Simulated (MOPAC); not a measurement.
# PM6 run of CH7Si2 (SMILES [SiH2]C[SiH3])

Aim: the adiabatic ionisation energy of CH7Si2 at PM6, from 2 runs. 

Program for the calculation: MOPAC 23.2.5.

18 further runs of the same task are left out: 18 set aside as unsound or not needed.

## (1) The structure to begin with

The species is CH7Si2 (10 atoms), meant as a doublet with charge 0. As SMILES, `[SiH2]C[SiH3]`. All atoms were displaced at random from a relaxed shape. The run starts from this shape.

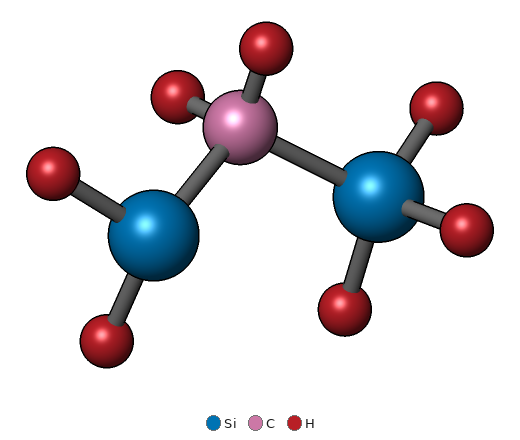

The structure, seen from a chosen angle (silicon blue, carbon pink, hydrogen red).

## (2) A geometry optimisation at PM6

Input file run.mop:

```
PM6 DOUBLET BONDS CYCLES=300 UHF DISP GNORM=0.05 PRECISE AUX(PRECISION=6) T=10M THREADS=1
CH7Si2

Si    -1.436072 1     0.808732 1    -0.586053 1
C      0.389678 1     0.381068 1    -0.450046 1
Si     0.794645 1    -0.743184 1     1.008780 1
H     -2.285607 1    -0.386802 1    -0.791951 1
H     -1.694151 1     1.819441 1    -1.654860 1
H      0.677784 1    -0.137975 1    -1.389578 1
H      0.963541 1     1.307261 1    -0.376594 1
H     -0.056936 1    -1.968329 1     0.965001 1
H      0.501746 1    -0.028808 1     2.276351 1
H      2.235115 1    -1.111953 1     0.986153 1
```

Launch:

```bash
$ mopac run.mop
```

run.out:

```text
MOPAC v23.2.5
PM6 CALCULATION RESULTS
[...]
 *  GNORM      - EXIT WHEN GRADIENT NORM DROPS BELOW 0.050
[...]
           Empirical Formula: C H7 Si2  =    10 atoms
      MOLECULAR POINT GROUP   :   C1
[...]
 CYCLE:     1 TIME:   0.016 TIME LEFT: 10.00M  GRAD.:    36.474 HEAT:  27.14400
[...]
 CYCLE:    85 TIME:   0.000 TIME LEFT:  9.99M  GRAD.:     0.026 HEAT:  25.90322
[...]
     SCF FIELD WAS ACHIEVED
[...]
                              SUM =         25.90322 KCAL/MOL = FINAL HEAT OF FORMATION
          TOTAL ENERGY            =       -362.29001 EV
          ELECTRONIC ENERGY       =      -1149.39687 EV
          CORE-CORE REPULSION     =        787.10686 EV
          COSMO AREA              =        130.39 SQUARE ANGSTROMS
          COSMO VOLUME            =        126.12 CUBIC ANGSTROMS
          GRADIENT NORM           =          0.02643          =       0.00836 PER ATOM
          IONIZATION POTENTIAL    =          6.973364 EV
          ALPHA SOMO LUMO (EV)    =         -6.973  0.242
          BETA  SOMO LUMO (EV)    =        -10.579 -1.083
          NO. OF ALPHA ELECTRONS  =         10
          NO. OF BETA  ELECTRONS  =          9
          MOLECULAR WEIGHT        =         75.2373         POINT GROUP:  Cs
[...]
                             CARTESIAN COORDINATES
   1   Si       -1.422406171     0.652527764    -0.552969237
   2    C        0.388302830     0.246820542    -0.566611099
   3   Si        0.762870915    -0.632964018     1.026268797
   4    H       -2.194097387    -0.017780790    -1.632105461
   5    H       -1.708992100     2.111050002    -0.559366239
   6    H        0.663830795    -0.396320696    -1.438772158
   7    H        1.019570313     1.164933681    -0.660204005
   8    H       -0.010155422    -1.892383635     1.151463326
   9    H        0.472147888     0.219622821     2.204380652
  10    H        2.199524345    -0.990113317     1.084557260
           Empirical Formula: C H7 Si2  =    10 atoms
[...]
              NET ATOMIC CHARGES AND DIPOLE CONTRIBUTIONS
  ATOM NO.   TYPE          CHARGE      No. of ELECS.   s-Pop       p-Pop       d-Pop
    1         Si           0.154953        3.8450     1.33321     2.07587     0.43597
    2          C          -0.925273        4.9253     1.08962     3.83566
    3         Si           0.239007        3.7610     1.18989     1.96082     0.61029
    4          H           0.028511        0.9715     0.97149
    5          H           0.028503        0.9715     0.97150
    6          H           0.235895        0.7641     0.76411
    7          H           0.235890        0.7641     0.76411
    8          H           0.001612        0.9984     0.99839
    9          H           0.001595        0.9984     0.99840
   10          H          -0.000694        1.0007     1.00069
 DIPOLE           X         Y         Z       TOTAL
 POINT-CHG.    -0.539    -0.190     0.629     0.850
 HYBRID         1.215     0.509    -1.574     2.053
 SUM            0.676     0.319    -0.945     1.205
[...]
                    (S**2)  =    0.750861
[...]
 * JOB ENDED NORMALLY *
[...]
```

Wall time 0.71 s (1 thread of Arm Neoverse N1, shared host).

Steps, from the record of the run:

```csv
step,energy from the first frame kept (eV),largest force (eV/Å)
0,0.0000,1.1238
4,-0.0329,0.2360
8,-0.0394,0.0419
12,-0.0406,0.0340
16,-0.0418,0.0455
20,-0.0440,0.0717
24,-0.0471,0.0509
28,-0.0494,0.0233
32,-0.0508,0.0280
36,-0.0515,0.0362
40,-0.0522,0.0596
44,-0.0529,0.0220
48,-0.0534,0.0345
52,-0.0535,0.0134
56,-0.0535,0.0074
60,-0.0536,0.0081
64,-0.0536,0.0071
68,-0.0537,0.0088
72,-0.0538,0.0017
76,-0.0538,0.0023
80,-0.0538,0.0019
84,-0.0538,0.0006
```

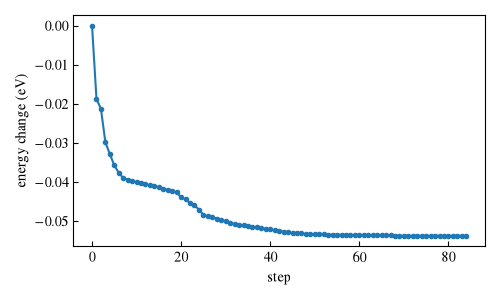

Energy along the run.

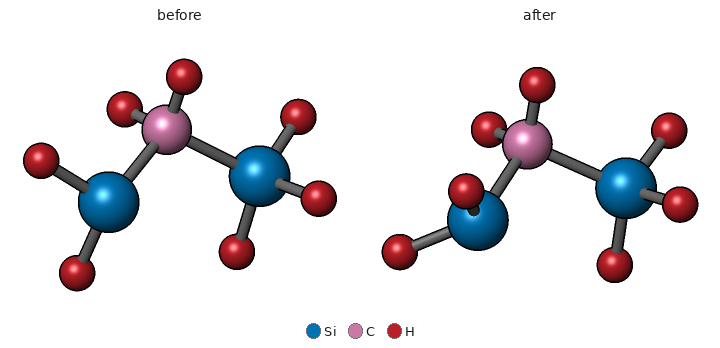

Before and after, at one scale.

After the run. Bond lengths: Si1–C2 1.856 Å, C2–Si3 1.858 Å, Si1–H4 1.486 Å, Si1–H5 1.486 Å, C2–H6 1.118 Å, C2–H7 1.118 Å, Si3–H8 1.483 Å, Si3–H9 1.483 Å, Si3–H10 1.482 Å. Some angles: Si1–C2–Si3 107.1°, Si1–C2–H6 111.8°, Si1–C2–H7 111.8°, Si3–C2–H6 110.3°, Si3–C2–H7 110.3°, C2–Si1–H4 113.7°, C2–Si1–H5 113.7°, C2–Si3–H8 111.7°, C2–Si3–H9 111.7°, C2–Si3–H10 110.1°.

## (3) The singlet cation: a geometry optimisation at PM6

Input file job.mop:

```
PM6 DISP GNORM=0.05 CYCLES=300 CHARGE=1 AUX(PRECISION=9) THREADS=1
optimise of CH7Si2

Si    -1.422406 +1     0.652528 +1    -0.552969 +1
C      0.388303 +1     0.246821 +1    -0.566611 +1
Si     0.762871 +1    -0.632964 +1     1.026269 +1
H     -2.194097 +1    -0.017781 +1    -1.632105 +1
H     -1.708992 +1     2.111050 +1    -0.559366 +1
H      0.663831 +1    -0.396321 +1    -1.438772 +1
H      1.019570 +1     1.164934 +1    -0.660204 +1
H     -0.010155 +1    -1.892384 +1     1.151463 +1
H      0.472148 +1     0.219623 +1     2.204381 +1
H      2.199524 +1    -0.990113 +1     1.084557 +1
```

Launch:

```bash
$ mopac job.mop
```

job.out, cut to the lines that bear on the results:

```text
MOPAC v23.2.5
PM6 CALCULATION RESULTS
[...]
 *  GNORM      - EXIT WHEN GRADIENT NORM DROPS BELOW 0.050
[...]
           Empirical Formula: C H7 Si2  =    10 atoms
      MOLECULAR POINT GROUP   :   Cs
[...]
 CYCLE:     1 TIME:   0.008 TIME LEFT:  2.00D  GRAD.:    90.294 HEAT:  181.9899
[...]
 CYCLE:    46 TIME:   0.008 TIME LEFT:  2.00D  GRAD.:     0.034 HEAT:  169.0542
[...]
     SCF FIELD WAS ACHIEVED
[...]
                              SUM =        169.05425 KCAL/MOL = FINAL HEAT OF FORMATION
          TOTAL ENERGY            =       -356.08239 EV
          ELECTRONIC ENERGY       =      -1144.35149 EV
          CORE-CORE REPULSION     =        788.26910 EV
          COSMO AREA              =        131.15 SQUARE ANGSTROMS
          COSMO VOLUME            =        126.87 CUBIC ANGSTROMS
          GRADIENT NORM           =          0.03392          =       0.01073 PER ATOM
          IONIZATION POTENTIAL    =         14.827198 EV
          HOMO LUMO ENERGIES (EV) =        -14.827 -5.495
          NO. OF FILLED LEVELS    =          9
          MOLECULAR WEIGHT        =         75.2373         POINT GROUP:  Cs
[...]
                             CARTESIAN COORDINATES
   1   Si       -1.363382983     0.714217156    -0.700745305
   2    C        0.358741646     0.253841874    -0.570711834
[...]
              NET ATOMIC CHARGES AND DIPOLE CONTRIBUTIONS
  ATOM NO.   TYPE          CHARGE      No. of ELECS.   s-Pop       p-Pop       d-Pop
    1         Si           1.061171        2.9388     1.16223     1.33992     0.43668
    2          C          -1.008216        5.0082     1.10277     3.90544
    3         Si           0.440033        3.5600     1.17405     1.81964     0.56628
    4          H           0.012511        0.9875     0.98749
    5          H           0.012514        0.9875     0.98749
    6          H           0.268553        0.7314     0.73145
    7          H           0.268579        0.7314     0.73142
    8          H          -0.025717        1.0257     1.02572
    9          H          -0.025819        1.0258     1.02582
   10          H          -0.003610        1.0036     1.00361
 DIPOLE           X         Y         Z       TOTAL
 POINT-CHG.    -4.319     1.953    -1.933     5.119
 HYBRID         0.876     0.365    -1.140     1.484
 SUM           -3.442     2.318    -3.073     5.164
[...]
 * JOB ENDED NORMALLY *
[...]
```

Wall time 0.22 s (1 thread of Arm Neoverse N1, shared host).

Steps, from the record of the run:

```csv
step,energy from the first frame kept (eV),largest force (eV/Å)
0,0.0000,2.7492
2,-0.2683,3.0883
4,-0.4902,0.8853
6,-0.5343,0.3204
8,-0.5488,0.1390
10,-0.5559,0.1215
12,-0.5575,0.0475
14,-0.5581,0.0241
16,-0.5585,0.0596
18,-0.5596,0.0684
20,-0.5603,0.0348
22,-0.5606,0.0196
24,-0.5608,0.0107
26,-0.5608,0.0087
28,-0.5609,0.0080
30,-0.5609,0.0067
32,-0.5609,0.0031
34,-0.5609,0.0014
36,-0.5609,0.0021
38,-0.5609,0.0027
40,-0.5609,0.0028
42,-0.5609,0.0029
44,-0.5609,0.0014
45,-0.5609,0.0007
```

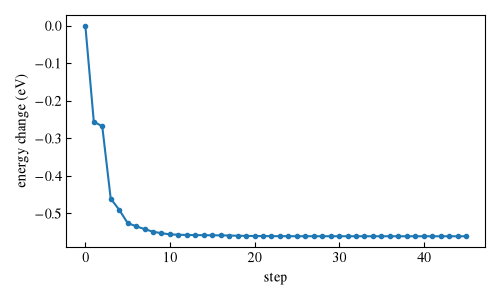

Energy along the run.

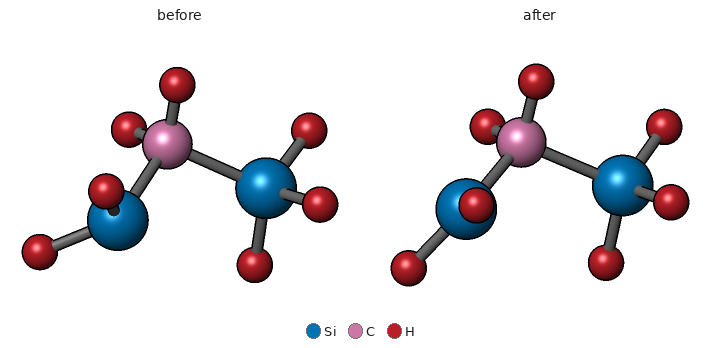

Before and after, at one scale.

After the run. Bond lengths: Si1–C2 1.787 Å, C2–Si3 1.900 Å, Si1–H4 1.459 Å, Si1–H5 1.459 Å, C2–H6 1.129 Å, C2–H7 1.129 Å, Si3–H8 1.478 Å, Si3–H9 1.478 Å, Si3–H10 1.474 Å. Some angles: Si1–C2–Si3 113.3°, Si1–C2–H6 113.8°, Si1–C2–H7 113.8°, Si3–C2–H6 105.2°, Si3–C2–H7 105.2°, C2–Si1–H4 121.1°, C2–Si1–H5 121.1°, C2–Si3–H8 107.4°, C2–Si3–H9 107.4°, C2–Si3–H10 109.9°.

## (4) What came out

Level: PM6.

| quantity | value |
| --- | --- |
| run 1, PM6: total energy at the end | -13.31391 Eh |
| run 1, PM6: dipole moment | 1.21 D |
| run 1, PM6: HOMO energy (over α and β) | -6.97 eV |
| run 1, PM6: LUMO energy (over α and β) | -1.08 eV |
| run 1, PM6: heat of formation | 25.9 kcal/mol |
| run 1, PM6: ⟨S²⟩ | 0.751 |
| singlet cation: total energy at the end | -13.08579 Eh |
| singlet cation: HOMO energy | -14.83 eV |
| singlet cation: LUMO energy | -5.50 eV |
| singlet cation: HOMO–LUMO gap | 9.33 eV |
| singlet cation: heat of formation | 169.1 kcal/mol |
| adiabatic ionisation energy (to the singlet cation, no zero-point term) | 6.208 eV |

**Reading.** The adiabatic ionisation energy (to the singlet cation, no zero-point term) is 6.21 eV (599 kJ/mol). The optimisation (run 1, PM6) took 84 steps and changed the energy by -0.054 eV. The optimisation (singlet cation) took 45 steps and changed the energy by -0.561 eV.
